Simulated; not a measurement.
Single-point calculation of MgO

System: MgO (2 atoms in the cell).
Method: DFT PBE, scalar-relativistic, plane waves, PAW, no spin polarisation.

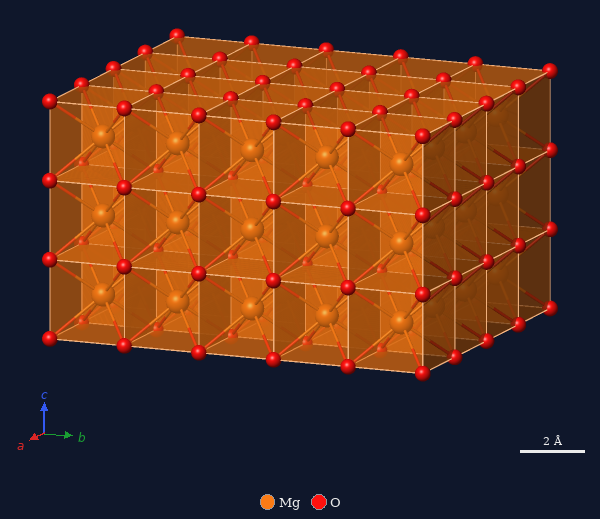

Fig. 1: The structure as given in the input (polyhedral view of the cell of the calculation, repeated 3 × 4 × 2, seen slightly off an axis; polyhedra are completed across the faces of the cell).

Input file:
```yaml
crystal:
  lattice:
    - [2.5703633984, 0.0, 0.0]
    - [0.0, 2.5703633984, 0.0]
    - [0.0, 0.0, 2.5703633984]
  atoms:
    - { symbol: Mg, position: [0.0, 0.0, 0.0] }
    - { symbol: O, position: [0.5, 0.5, 0.5] }
basis:
  ecutwfc: 420
kpoints:
  mp_grid: { grid: [6, 6, 6] }
hamiltonian:
  xc: pbe
scf:
  occupations: { method: gaussian, width: 0.05 }
output:
  forces: true
  stress: true
  eigenvalues: true
```

Command:
```bash
dft run input.yaml --threads 1 --pin off --max-ram 2560MiB --backend cpu --events-out ev --progress --plain --runs-dir out
```

What the program printed:
```
Engine: dft, x86_64-unknown-linux-gnu
Pseudopotentials: kind: paw
Pseudopotential: Mg, paw, valence charge 10, recommended cutoff 420 eV (normal), Mg.paw
Pseudopotential: O, paw, valence charge 6, recommended cutoff 420 eV (normal), O.paw
Functional definition: PBE
  parameter kappa = 0.804
  parameter beta = 0.06672455060314922
  exchange = pbe_x(kappa = kappa, mu = beta*pi^2/3)
  correlation = pbe_c(beta = beta)
Crystal: 2 atoms, lattice volume = 16.982 Å³
Basis set: ecut = 420 eV, 341 PW (Γ), exchange–correlation on 36×36×36 points (8 copies of the dense FFT grid, shifted against one another)
Bands: 12, of which v1, the nominal top of the filled ones, is band 8 counted from 1 (7 counted from 0)
Symmetry: 48 space group operations
Space group: Pm-3m (ITA 221), of the structure as read, at distance tolerance 2.6e-5 Å
k-points: 20 of 216
Non-local potential: Mg, projectors of the file, l = 0: 3, l = 1: 2, l = 2: 1
Non-local potential: O, projectors of the file, l = 0: 2, l = 1: 2, l = 2: 1
PAW form: soft (Blöchl's): semilocal exchange-correlation on the pseudo side does not see the compensation charge
PAW one-centre angular grid: Mg, 110 points (default); XC on 64 Gauss nodes
PAW one-centre angular grid: O, 110 points (default); XC on 64 Gauss nodes
Initial density: superposition of atomic densities (neutral atoms: chi_scale 0, normalization atom), corrected by the library's trained network
Initial wavefunctions: pseudopotential atomic-orbital guess
Functional: x = pbe(κ = 0.804, μ = 0.2195149727645171), c = pbe(β = 0.06672455060314922)
SCF iter   1: F=—  HF=-2492.541215 eV  |F-HF|=—  |Δ(HF+E_count)|=         —  Δρ=1.90e-3  dr2=3.59e-4  ethr=1.77e-3  ⟨swp⟩=5.4  Hψ=1406  notcnv=0
preconditioner: auto → none  [insulator: Δε(μ)=3.231 eV  Ē_g=18.487 eV  σ=0.050 eV  W_gap=1.00  n_scr=6 (ndim 8)  ℏωp=25.5 eV  f_vac=0.000  D(μ)=0.00/eV (n_scr^D=0)  ε∞_Penn≈2.9]
SCF iter   2: F=—  HF=-2492.541472 eV  |F-HF|=—  |Δ(HF+E_count)|=   2.56e-4  Δρ=1.14e-3  dr2=1.62e-4  ethr=2.24e-6  ⟨swp⟩=2.5  Hψ=532  notcnv=0
SCF iter   3: F=—  HF=-2492.541546 eV  |F-HF|=—  |Δ(HF+E_count)|=   7.46e-5  Δρ=4.64e-4  dr2=1.83e-5  ethr=1.01e-6  ⟨swp⟩=2.4  Hψ=353  notcnv=0
SCF iter   4: F=—  HF=-2492.541397 eV  |F-HF|=—  |Δ(HF+E_count)|=   1.49e-4  Δρ=8.80e-5  dr2=4.52e-7  ethr=1.14e-7  ⟨swp⟩=2.5  Hψ=341  notcnv=0
iter 5 did not close the SCF: its close was put off for the readings that it lacked (scf_convergence_deferred on its scf_iter line)
SCF iter   5: F=-2492.541397 eV  HF=-2492.541397 eV  |F-HF|=7.63e-9  |Δ(HF+E_count)|=   9.19e-8  Δρ=8.82e-6  dr2=9.80e-9  ethr=2.83e-9  ⟨swp⟩=2.1  Hψ=337  notcnv=0
SCF iter   6: F=-2492.541397 eV  HF=-2492.541397 eV  |F-HF|=1.19e-10  |Δ(HF+E_count)|=   2.15e-9  Δρ=1.05e-6  dr2=1.51e-10  ethr=6.13e-11  ⟨swp⟩=1.9  Hψ=735  notcnv=0
SCF 1 converged in 6 iterations: F = -2492.541397 eV  dr2 = 1.51e-10
  greatest PAW one-centre occupation: 1.000 electrons in one spin orbital (limit 2), on the Mg atom at site 0 (counted from 0), in its partial waves of l = 0
```

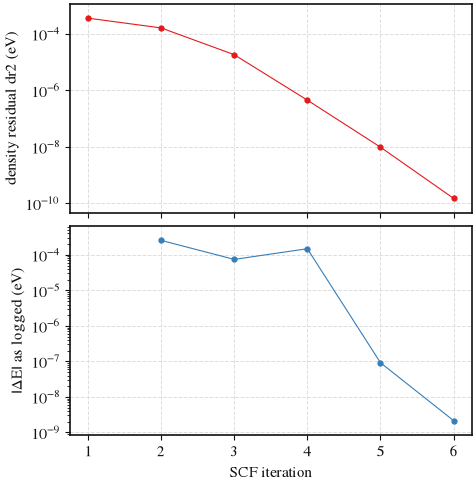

Fig. 2: Convergence of the self-consistent field: density residual dr2 and size of the energy change against the SCF iteration. The residual falls at every step.

```
SCF converged after 6 iterations
Free energy (F): -2492.541397 eV
Harris-Foulkes:  -2492.541397 eV  (|F-HF|=1.19e-10)
Internal energy: -2492.541397 eV  (E = F + TS)
E sigma→0 (E₀):  -2492.541397 eV
Fermi energy:    12.771004 eV
--- Per-component energies (eV) ---
  E_band       = -272.585636
  E_kinetic    = 257.372027
  E_local      = -1498.605978  (includes V_loc(G=0)·N_el)
  E_nonlocal   = 143.007997
  E_hartree    = 512.076937
  E_xc         = -105.800277
  E_vxc        = -135.652754  (∫ρ·V_xc dr)
  E_paw        = -450.175041  (= ΣΔE_a)
  E_vpaw       = -62.863441  (= ΣTr[D̂ρ^β])
  E_aug_tail   = 0.002460  (compensation charges beyond the density's cutoff)
  E_ewald      = -1350.419522
  E_smearing   = -0.000000  (= −TS)
  E_closure    = -0.000000  (closes the sum)
  Σ components = -2492.541397   (vs F -2492.541397, Δ=0.00e0)
--- Forces (eV/Å), atoms counted from 1 ---
  atom   1  Mg    -0.00000000     0.00000000    -0.00000000
  atom   2  O      0.00000000    -0.00000000    -0.00000000
  max |Σ_I F_I| component: 1.10e-29 eV/Å
--- Stress (GPa, compression-positive) ---
       17.501894       0.000000       0.000000
       -0.000000      17.501894       0.000000
       -0.000000       0.000000      17.501894
  P = ⅓ Tr σ = 17.5019 GPa (175.019 kbar)
--- Band table (eV; the first three rows and the last of 20) ---
  k-point 0: bands = ["-63.5339", "-30.2050", "-30.2050", "-30.2050", "-7.8629", "10.0673", "10.0673", "10.0673", "14.3849", "21.7562", "21.7562", "32.6814"]
  k-point 1: bands = ["-63.5293", "-30.2483", "-30.2011", "-30.2011", "-7.5570", "8.0950", "10.1796", "10.1796", "15.6950", "22.3601", "22.3883", "32.1084"]
  k-point 2: bands = ["-63.5202", "-30.3342", "-30.1933", "-30.1933", "-6.8525", "5.3797", "10.4151", "10.4151", "17.5765", "22.2881", "24.1231", "30.7604"]
  k-point 19: bands = ["-63.4813", "-30.3239", "-30.3239", "-30.3239", "-4.5113", "7.1874", "7.1874", "7.1874", "18.9923", "18.9923", "18.9923", "28.7797"]
```

Key numbers:

- outcome: converged
- space group (tolerance 0.01 Å): Pm-3m (221)
- electrons treated: 16
- free energy: −2492.5414 eV
- Fermi energy: 12.771 eV
- gap on the k-point mesh: 3.23 eV
- pressure: 17.50 GPa
- largest force (length of the vector): under 0.001 eV/Å
- hardware: 1 thread of AMD EPYC (Zen 3), 64 GiB of memory available, shared host
- wall time: 1.1 s
- peak memory: 0.3 GiB

Remarks:

The cell is under a pressure of 17.5 GPa at this level, so it is not at its equilibrium volume.
